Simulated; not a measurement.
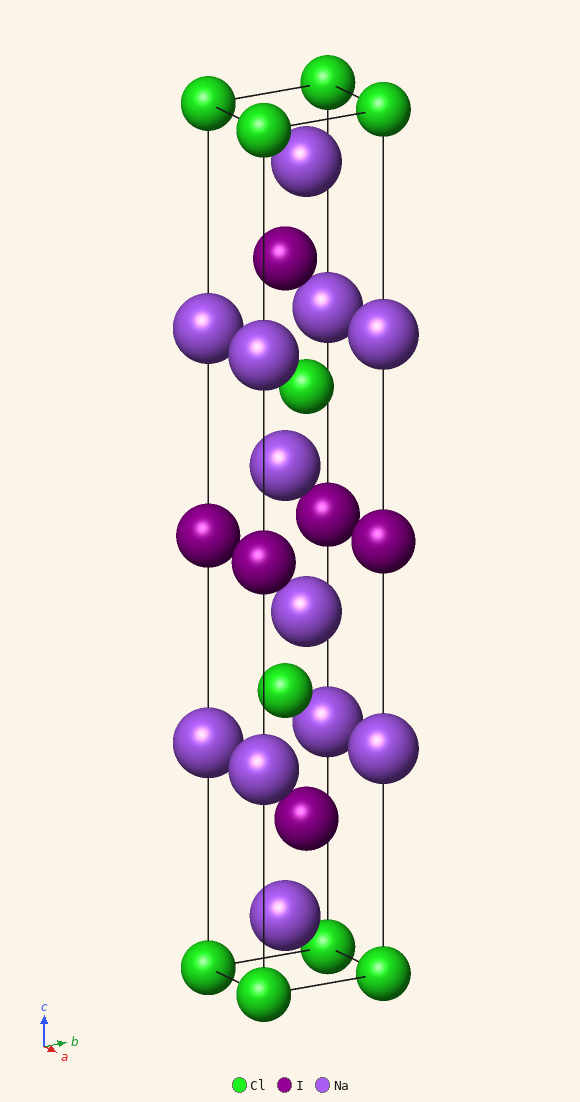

Crystal structure, spheres-only style, seen slightly off an axis. The parallelepiped is the conventional unit cell.

Na$_{2}$ICl, space group R-3m (No. 166), a = 4.283 Å, b = 4.283 Å, c = 20.933 Å, α = 90.00°, β = 90.00°, γ = 120.00°. It derives from a structure type filled with these elements by a generator (whether the compound takes this form wasn't checked). Earlier steps of the study may have refined or changed the cell and positions. It was run through an electronic-structure code as a DFT input.

This one geometry was computed with an electronic-structure code (DFT, plane waves, PAW) at three levels of theory: r2SCAN, PBE and PBE with spin-orbit coupling. It was relaxed beforehand with r2SCAN.

**How does the band gap change with the level of theory?**

PBE with spin-orbit coupling: a gap of 2.85 eV, direct; PBE: a gap of 3.20 eV, direct; r2SCAN: a gap of 3.87 eV, direct.

**Collect the results in a table.**

| level | cutoff (eV) | k-mesh of the run's cell | gap (eV) | pressure (GPa) |
| --- | --- | --- | --- | --- |
| r2SCAN | 500 | 8×8×8 | 3.87 | 0.0 |
| PBE | 420 | 8×8×8 | 3.20 | 0.8 |
| PBE with spin-orbit coupling | 420 | 8×8×8 | 2.85 | 0.8 |

Gaps are taken on the k-mesh, the band path or extra points of each run.

Cost: 3 timed runs behind this (inputs of 4 atoms) took 11 to 77 s of wall time each, on 2 threads of Intel Xeon at 2.7 GHz. Of these: PBE band structure, 11 s; r2SCAN single point, 15 s. Each time covers all that its run computed. The hosts were shared with other jobs. The program was a development build.
